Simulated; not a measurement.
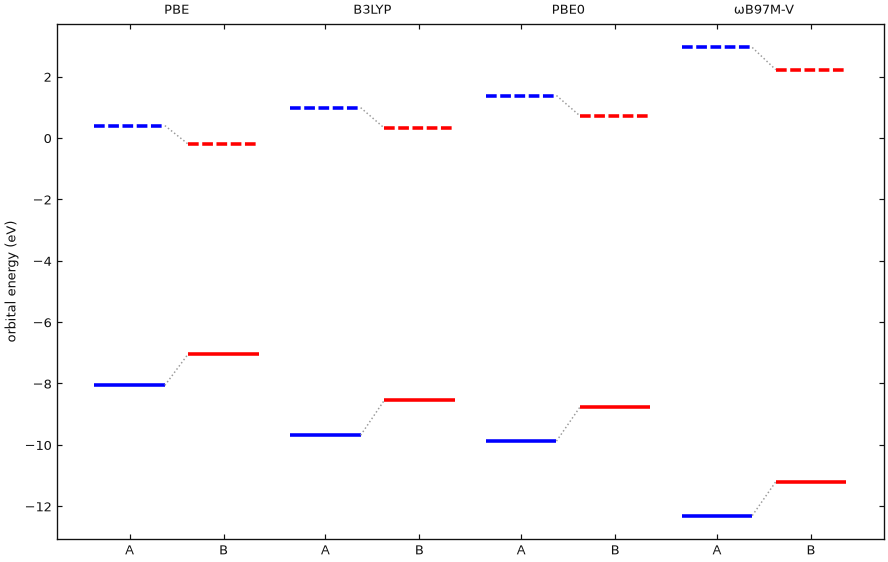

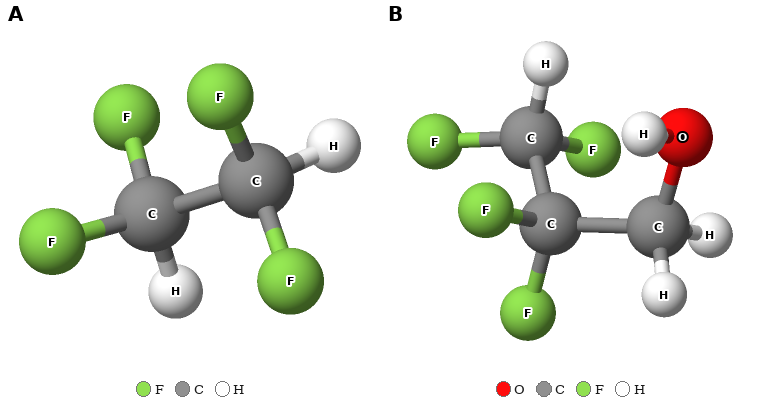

One change: A, C₂H₂F₄ (SMILES FC(F)C(F)F), becomes B, C₃H₄F₄O (SMILES OCC(F)(F)C(F)F). H on C is replaced by CH₃O (bound through C). HOMO (solid) and LUMO (dashed) computed in def2-TZVPP at PBE0-D4/def2-TZVP geometries, both minima by their frequencies, gas phase. Empty levels above zero depend strongly on the basis.

### What does the change do to HOMO and LUMO?

PBE: the HOMO rises by 1.03 eV, the LUMO falls by 0.61 eV, and the separation goes from 8.47 to 6.82 eV. B3LYP: the HOMO rises by 1.13 eV, the LUMO falls by 0.66 eV, and the separation goes from 10.67 to 8.88 eV. PBE0: the HOMO rises by 1.11 eV, the LUMO falls by 0.66 eV, and the separation goes from 11.26 to 9.49 eV. ωB97M-V: the HOMO rises by 1.10 eV, the LUMO falls by 0.73 eV, and the separation goes from 15.26 to 13.43 eV.

### Do the functionals agree on the effect?

They agree on the direction for both levels; the HOMO shift lies between 1.03 and 1.13 eV and the LUMO shift between −0.73 and −0.61 eV, while the separations themselves differ by up to 6.8 eV between functionals.

Note: one conformer of each flexible molecule.
